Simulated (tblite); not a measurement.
# Geometry relaxation, with input and output: C₆H₁₈Si₄

- system: C₆H₁₈Si₄, SMILES C=CC[SiH2][Si]([SiH3])([SiH3])C1CC1
- method: GFN2-xTB geometry optimisation, gas phase (tblite 0.8.0)

It belongs to a series of runs on one base structure; here: constitutional isomer.

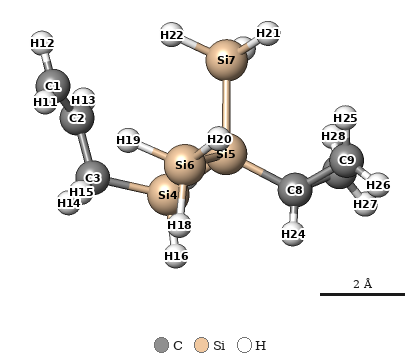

Fig. 1: The structure as given in the input (ball-and-stick view, seen at a tilt; atoms are numbered from 1 in the order of the input). Bond lengths as drawn: C–C 1.35 to 1.51 Å, C–H 1.07 to 1.10 Å, C–Si 1.87 to 1.88 Å, H–Si 1.47 to 1.49 Å and Si–Si 2.28 to 2.31 Å.

## Input file
```
{"job": {"kind": "relax", "xc": "GFN2-xTB", "basis": "xTB"}, "charge": 0, "multiplicity": 1}
C      3.251100    -1.959100    -0.234800
C      2.831300    -1.016800    -1.112400
C      2.700700     0.431500    -0.756800
Si     0.989100     1.170000    -1.000100
Si    -0.572200     0.294900     0.459300
Si     0.408900     0.189900     2.515000
Si    -0.962700    -1.864400    -0.149800
C     -2.054700     1.433200     0.505500
C     -3.402300     0.901300     0.919600
C     -3.163200     1.282300    -0.512000
H      3.483300    -1.719900     0.795500
H      3.340900    -2.996100    -0.540300
H      2.623600    -1.318800    -2.120300
H      3.389000     0.990700    -1.405600
H      3.022500     0.630200     0.269300
H      1.060200     2.630600    -0.745400
H      0.533300     0.971000    -2.390400
H      0.783200     1.551900     2.967300
H      1.647800    -0.630300     2.475000
H     -0.516300    -0.399000     3.515000
H     -2.065400    -2.419800     0.688700
H      0.229100    -2.724100     0.048700
H     -1.377000    -1.932900    -1.557100
H     -1.822800     2.434000     0.809400
H     -3.554200    -0.141000     1.147900
H     -4.055500     1.555800     1.513000
H     -3.629000     2.193400    -0.885700
H     -3.139600     0.488700    -1.248900
```

The first line tells a small driver script what to run in tblite; the rest is the geometry in Å.

Machine: 1 CPU thread, shared host.

Command:
```bash
OMP_NUM_THREADS=1 python <driver script> task.json out
```

## Log
```
step      E/eV     max force
  0    -784.37622    2.193
  1    -784.46755    1.648
  2    -784.51710    0.368
  3    -784.54126    0.321
  4    -784.56284    0.351
  5    -784.58839    0.343
  6    -784.61442    0.325
  7    -784.63633    0.351
  8    -784.65458    0.273
  9    -784.67043    0.240
 10    -784.68293    0.170
 11    -784.69140    0.199
 12    -784.69618    0.164
 13    -784.69901    0.099
 14    -784.70118    0.096
 15    -784.70287    0.094
 16    -784.70424    0.071
 17    -784.70550    0.090
 18    -784.70681    0.081
 19    -784.70827    0.078
 20    -784.70997    0.091
 21    -784.71175    0.079
 22    -784.71342    0.094
 23    -784.71503    0.084
 24    -784.71692    0.085
 25    -784.71941    0.104
 26    -784.72254    0.113
 27    -784.72577    0.108
 28    -784.72835    0.124
 29    -784.73027    0.109
 30    -784.73198    0.080
 31    -784.73354    0.075
 32    -784.73461    0.070
 33    -784.73527    0.061
 34    -784.73583    0.053
 35    -784.73650    0.060
 36    -784.73730    0.071
 37    -784.73805    0.066
 38    -784.73861    0.064
 39    -784.73903    0.045
 40    -784.73937    0.042
 41    -784.73965    0.039
 42    -784.73991    0.049
 43    -784.74019    0.042
 44    -784.74054    0.043
 45    -784.74093    0.048
 46    -784.74128    0.058
 47    -784.74160    0.060
 48    -784.74200    0.052
 49    -784.74250    0.064
 50    -784.74307    0.054
 51    -784.74359    0.064
 52    -784.74408    0.064
 53    -784.74457    0.043
 54    -784.74507    0.044
 55    -784.74545    0.034
 56    -784.74574    0.035
 57    -784.74602    0.044
 58    -784.74636    0.051
 59    -784.74672    0.044
 60    -784.74701    0.038
 61    -784.74722    0.032
 62    -784.74739    0.035
 63    -784.74755    0.032
 64    -784.74770    0.023
 65    -784.74782    0.021
 66    -784.74796    0.027
 67    -784.74812    0.028
 68    -784.74830    0.024
 69    -784.74845    0.031
 70    -784.74856    0.017
 71    -784.74865    0.023
 72    -784.74875    0.024
 73    -784.74890    0.030
 74    -784.74906    0.036
 75    -784.74919    0.033
 76    -784.74930    0.021
 77    -784.74940    0.018
 78    -784.74947    0.015
 79    -784.74952    0.020
 80    -784.74959    0.020
 81    -784.74968    0.021
 82    -784.74980    0.021
 83    -784.74990    0.018
 84    -784.74998    0.016
 85    -784.75004    0.016
 86    -784.75010    0.019
 87    -784.75016    0.021
 88    -784.75022    0.021
 89    -784.75028    0.019
 90    -784.75035    0.018
 91    -784.75042    0.018
 92    -784.75049    0.020
 93    -784.75054    0.022
 94    -784.75060    0.020
 95    -784.75066    0.017
 96    -784.75073    0.017
 97    -784.75079    0.019
 98    -784.75085    0.016
 99    -784.75093    0.020
100    -784.75101    0.020
101    -784.75108    0.017
102    -784.75114    0.014
103    -784.75118    0.013
104    -784.75124    0.018
105    -784.75130    0.017
106    -784.75136    0.018
107    -784.75140    0.011
108    -784.75142    0.012
109    -784.75146    0.014
110    -784.75155    0.023
111    -784.75163    0.021
112    -784.75168    0.014
113    -784.75171    0.012
114    -784.75175    0.017
115    -784.75181    0.026
116    -784.75189    0.029
117    -784.75202    0.034
118    -784.75220    0.039
119    -784.75243    0.038
120    -784.75265    0.040
121    -784.75285    0.035
122    -784.75300    0.032
123    -784.75315    0.031
124    -784.75335    0.040
125    -784.75371    0.057
126    -784.75401    0.046
127    -784.75431    0.034
128    -784.75454    0.041
129    -784.75488    0.050
130    -784.75526    0.054
131    -784.75578    0.039
132    -784.75606    0.046
133    -784.75646    0.047
134    -784.75688    0.075
135    -784.75733    0.071
136    -784.75790    0.061
137    -784.75823    0.050
138    -784.75847    0.040
139    -784.75861    0.025
140    -784.75872    0.029
141    -784.75882    0.031
142    -784.75893    0.030
143    -784.75903    0.015
144    -784.75909    0.017
145    -784.75914    0.027
146    -784.75920    0.014
147    -784.75925    0.018
148    -784.75930    0.013
149    -784.75935    0.018
150    -784.75942    0.023
151    -784.75952    0.025
152    -784.75963    0.022
153    -784.75972    0.021
154    -784.75980    0.021
155    -784.75989    0.019
156    -784.75999    0.021
157    -784.76009    0.025
158    -784.76020    0.025
159    -784.76032    0.025
160    -784.76043    0.018
161    -784.76053    0.019
162    -784.76058    0.020
163    -784.76064    0.015
164    -784.76069    0.012
165    -784.76073    0.011
166    -784.76077    0.017
167    -784.76081    0.016
168    -784.76086    0.014
169    -784.76091    0.016
170    -784.76095    0.016
171    -784.76099    0.017
172    -784.76102    0.013
173    -784.76104    0.008
```

## Trajectory as extended XYZ (Å, eV, eV/Å), 4 of the 174 frames kept, from step=0 to step=173
```
28
Properties=species:S:1:pos:R:3:forces:R:3 step=0 energy=-784.37622
C     3.2511   -1.9591   -0.2348   -0.6370   0.9870  -1.1300
C     2.8313   -1.0168   -1.1124    0.7170  -0.8820   1.8750
C     2.7007    0.4315   -0.7568    0.6590  -0.1890  -0.3490
Si    0.9891    1.1700   -1.0001   -0.8340   0.5680  -0.2740
Si   -0.5722    0.2949    0.4593    0.6820  -0.1570  -0.1960
Si    0.4089    0.1899    2.5150    0.1770   0.0930   0.8600
Si   -0.9627   -1.8644   -0.1498   -0.4700  -0.7810   0.0520
C    -2.0547    1.4332    0.5055   -0.7100  -0.5800  -0.3100
C    -3.4023    0.9013    0.9196   -0.4380   0.7190  -0.0180
C    -3.1632    1.2823   -0.5120   -0.1240   0.2850   0.2550
H     3.4833   -1.7199    0.7955   -0.0340  -0.0510  -0.2400
H     3.3409   -2.9961   -0.5403    0.0140   0.2670   0.1540
H     2.6236   -1.3188   -2.1203   -0.1290   0.1410  -0.2580
H     3.3890    0.9907   -1.4056   -0.0480  -0.0680   0.0650
H     3.0225    0.6302    0.2693    0.0140  -0.2450  -0.0830
H     1.0602    2.6306   -0.7454    0.1990  -0.1690  -0.2220
H     0.5333    0.9710   -2.3904    0.2360   0.1080  -0.0010
H     0.7832    1.5519    2.9673    0.0110  -0.3370   0.0770
H     1.6478   -0.6303    2.4750   -0.3470   0.2300   0.1030
H    -0.5163   -0.3990    3.5150    0.3540   0.1400  -0.0830
H    -2.0654   -2.4198    0.6887    0.2990  -0.0260  -0.3280
H     0.2291   -2.7241    0.0487   -0.3430   0.2010  -0.0880
H    -1.3770   -1.9329   -1.5571    0.0090  -0.1890   0.0580
H    -1.8228    2.4340    0.8094   -0.1090   0.4360   0.0940
H    -3.5542   -0.1410    1.1479    0.2290  -0.0530   0.0260
H    -4.0555    1.5558    1.5130    0.3350  -0.2970  -0.2520
H    -3.6290    2.1934   -0.8857    0.0900  -0.2440   0.0920
H    -3.1396    0.4887   -1.2489    0.1990   0.0920   0.1200
28
Properties=species:S:1:pos:R:3:forces:R:3 step=58 energy=-784.74636
C     3.0106   -1.8647   -0.2209    0.0080   0.0010   0.0090
C     2.8200   -0.9157   -1.1217   -0.0120  -0.0150  -0.0110
C     2.7613    0.5375   -0.8344    0.0260  -0.0330   0.0020
Si    0.9952    1.2337   -1.0690   -0.0270   0.0030   0.0060
Si   -0.4167    0.1970    0.4872   -0.0270   0.0000  -0.0050
Si    0.4134    0.2291    2.6810   -0.0010  -0.0060  -0.0120
Si   -1.1014   -1.9352   -0.2053    0.0040  -0.0080   0.0170
C    -1.9432    1.3389    0.5166   -0.0050   0.0120   0.0000
C    -3.2933    0.8291    0.9278    0.0070  -0.0070   0.0140
C    -3.0365    1.1791   -0.4998    0.0080   0.0100  -0.0170
H     3.1624   -1.6325    0.8220   -0.0080   0.0010  -0.0280
H     3.0450   -2.9091   -0.4848   -0.0290   0.0410   0.0080
H     2.6723   -1.1844   -2.1610    0.0180   0.0060   0.0120
H     3.4322    1.0656   -1.5119    0.0230  -0.0010  -0.0020
H     3.0983    0.7326    0.1837    0.0150  -0.0010   0.0100
H     1.1328    2.6940   -0.9389   -0.0060   0.0130   0.0050
H     0.6435    1.0263   -2.4837   -0.0040  -0.0090  -0.0090
H     0.7927    1.5719    3.1348   -0.0040  -0.0120   0.0000
H     1.6229   -0.5908    2.7966   -0.0030   0.0010   0.0000
H    -0.5278   -0.2907    3.6780    0.0090   0.0090  -0.0010
H    -2.2308   -2.4646    0.5702    0.0170  -0.0050  -0.0230
H    -0.0137   -2.9034   -0.0637   -0.0020   0.0050   0.0040
H    -1.5237   -1.9815   -1.6099    0.0020  -0.0040   0.0090
H    -1.7415    2.3659    0.8052   -0.0020   0.0020  -0.0010
H    -3.3936   -0.2144    1.1850    0.0030  -0.0220   0.0060
H    -3.9382    1.4744    1.5057   -0.0070   0.0140   0.0160
H    -3.5040    2.0644   -0.9037   -0.0110   0.0310  -0.0070
H    -2.9592    0.3749   -1.2159    0.0070  -0.0260   0.0000
28
Properties=species:S:1:pos:R:3:forces:R:3 step=115 energy=-784.75181
C     2.8693   -1.8497   -0.2135    0.0000   0.0040  -0.0130
C     2.8121   -0.8960   -1.1275    0.0080  -0.0010   0.0100
C     2.7738    0.5558   -0.8347    0.0030   0.0040   0.0030
Si    1.0075    1.2515   -1.0893    0.0220   0.0100  -0.0100
Si   -0.3983    0.2024    0.4633   -0.0150  -0.0020   0.0100
Si    0.4254    0.2268    2.6595    0.0000   0.0000   0.0010
Si   -1.0495   -1.9439   -0.2192   -0.0020  -0.0060  -0.0030
C    -1.9285    1.3388    0.5080   -0.0030  -0.0020  -0.0100
C    -3.2621    0.8231    0.9630    0.0070   0.0030   0.0100
C    -3.0457    1.1527   -0.4772   -0.0060  -0.0050   0.0040
H     2.9224   -1.6186    0.8381    0.0050  -0.0040   0.0040
H     2.8810   -2.8940   -0.4734   -0.0020  -0.0080  -0.0050
H     2.7610   -1.1570   -2.1770    0.0040  -0.0040   0.0000
H     3.4645    1.0814   -1.4937   -0.0030  -0.0010   0.0040
H     3.0878    0.7406    0.1931    0.0110  -0.0010  -0.0040
H     1.1374    2.7134   -0.9606   -0.0080  -0.0030  -0.0040
H     0.6710    1.0317   -2.5063   -0.0060   0.0050   0.0030
H     0.8486    1.5588    3.1043    0.0030   0.0000   0.0000
H     1.6037   -0.6340    2.8007   -0.0060   0.0040   0.0000
H    -0.5422   -0.2468    3.6539    0.0050   0.0040   0.0040
H    -2.2245   -2.4668    0.4874   -0.0080   0.0070  -0.0020
H     0.0240   -2.9097    0.0147   -0.0030   0.0050   0.0020
H    -1.3821   -2.0203   -1.6461    0.0040   0.0030  -0.0010
H    -1.7284    2.3721    0.7749    0.0030  -0.0090  -0.0020
H    -3.3433   -0.2178    1.2396   -0.0040   0.0010   0.0000
H    -3.8956    1.4720    1.5503   -0.0060  -0.0010  -0.0030
H    -3.5320    2.0275   -0.8843    0.0000  -0.0050   0.0020
H    -2.9780    0.3338   -1.1786   -0.0010   0.0010  -0.0010
28
Properties=species:S:1:pos:R:3:forces:R:3 step=173 energy=-784.76104
C     2.7634   -1.8806   -0.3031    0.0050   0.0010  -0.0030
C     2.8214   -0.8721   -1.1567   -0.0020   0.0000   0.0010
C     2.7906    0.5607   -0.7817   -0.0020   0.0020  -0.0010
Si    1.0414    1.2859   -1.0777    0.0020   0.0030   0.0070
Si   -0.3934    0.2172    0.4363    0.0000   0.0040  -0.0040
Si    0.4322    0.2828    2.6321    0.0030   0.0010   0.0040
Si   -0.9979   -1.9359   -0.2649    0.0040   0.0050  -0.0050
C    -1.9429    1.3269    0.4659    0.0000  -0.0010  -0.0030
C    -3.2248    0.8285    1.0663   -0.0030  -0.0010  -0.0040
C    -3.1244    1.0286   -0.4099    0.0020  -0.0010   0.0000
H     2.7308   -1.7164    0.7621   -0.0050   0.0010  -0.0010
H     2.7667   -2.9066   -0.6280    0.0010  -0.0010   0.0020
H     2.8607   -1.0702   -2.2204   -0.0060  -0.0010  -0.0010
H     3.5174    1.1148   -1.3742    0.0030  -0.0040  -0.0060
H     3.0550    0.6820    0.2692    0.0020  -0.0010   0.0000
H     1.1793    2.7433   -0.9151    0.0010   0.0040  -0.0030
H     0.7400    1.1021   -2.5070    0.0010   0.0000   0.0010
H     1.0344    1.5775    2.9694    0.0020  -0.0050   0.0020
H     1.4897   -0.7129    2.8365   -0.0080   0.0010   0.0000
H    -0.5746    0.0213    3.6648    0.0030  -0.0020  -0.0020
H    -2.3794   -2.3125    0.0561   -0.0030  -0.0010   0.0050
H    -0.1498   -2.9516    0.3598   -0.0020  -0.0030   0.0050
H    -0.8690   -2.1010   -1.7165    0.0030   0.0000   0.0040
H    -1.7497    2.3838    0.6212   -0.0020  -0.0010   0.0030
H    -3.2559   -0.1850    1.4397    0.0010   0.0010   0.0010
H    -3.8327    1.5139    1.6392   -0.0010  -0.0030  -0.0010
H    -3.6622    1.8529   -0.8558    0.0000  -0.0050   0.0030
H    -3.0872    0.1501   -1.0383    0.0020   0.0060  -0.0040
```

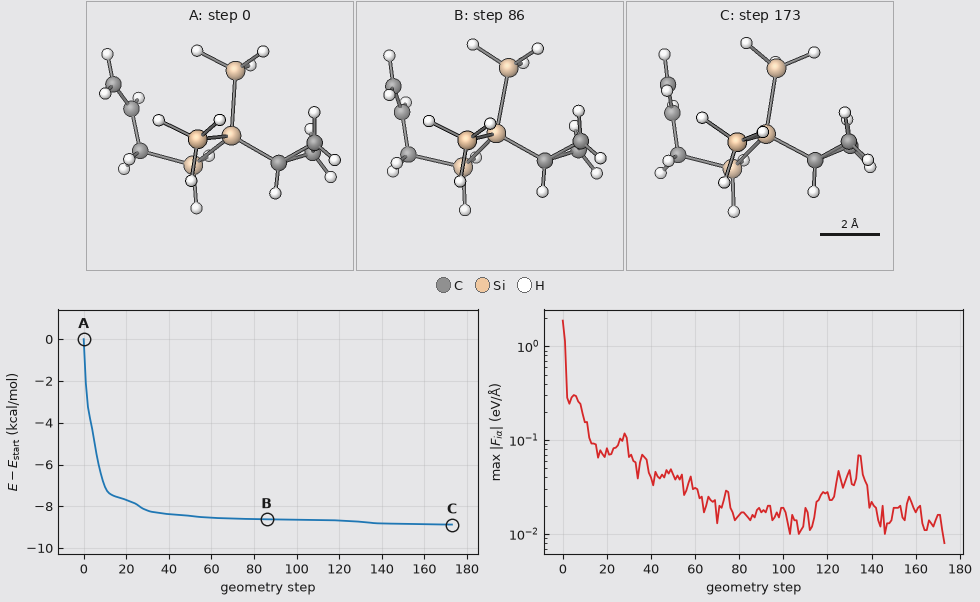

Fig. 2: Frames of the relaxation (ball-and-stick view, seen at a tilt) above the curves, on which the letters mark them (steps are counted from 0).

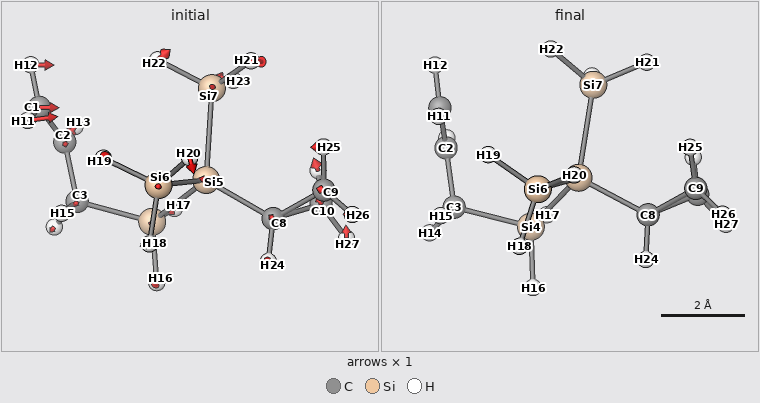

Fig. 3: Before (left) and after (right) the relaxation, at one scale (ball-and-stick view, seen at a tilt). The red arrows give the displacements, at true length. The energy falls by 8.87 kcal/mol in 173 geometry steps. Largest force component: 1.9 eV/Å at the start, 0.008 eV/Å at the end. The largest move after the best rigid fit is that of H11, 0.75 Å. By element the largest moves are H 0.75 Å, C 0.50 Å, Si 0.20 Å. Among the contacts that change: Si5–Si6 2.280 → 2.347 Å, Si5–Si7 2.277 → 2.344 Å, C3–Si4 1.880 → 1.917 Å, Si5–C8 1.870 → 1.906 Å. Among the angles that change: Si5–Si4–H16 107.3° → 115.9°, Si6–Si5–Si7 105.7° → 113.4°, Si7–Si5–C8 116.6° → 109.3°. (Atoms are counted from 1 in the order of the input.)

## Key numbers

```tsv
quantity	value
outcome	converged
total energy	−784.7610 eV
wall time	2.3 s
peak memory	0.19 GiB
```

Hardware: one thread of Arm Neoverse V2. The machine was shared with other jobs.
